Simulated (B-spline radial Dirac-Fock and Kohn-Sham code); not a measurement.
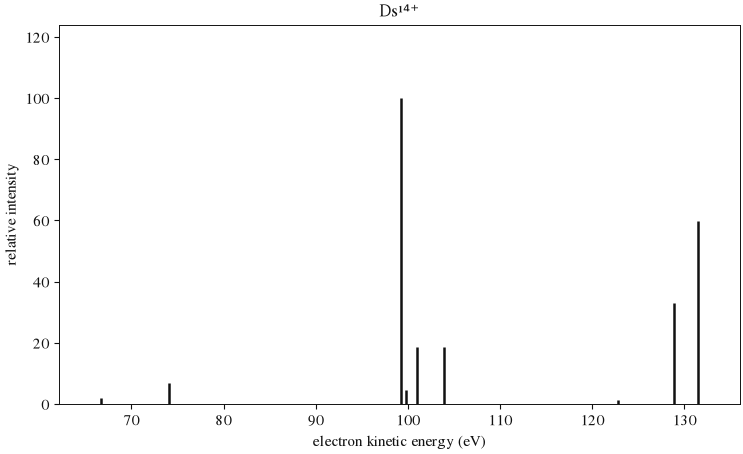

The Auger multiplet of an N7 hole with both final holes in O45, as sticks. Kinetic energies count from the vacuum level; very weak lines are left out. Lines are named by their largest jj component, which in light atoms can differ from the customary names. System: Ds¹⁴⁺ ([Rn] 5f10). The calculation used Dirac–Fock ΔSCF energies in intermediate coupling of the two holes, Coulomb rates, valence shells as spectators (a B-spline radial code).

Question: How wide is the N7 level from this decay?

Answer: 0.0262 eV from this multiplet.
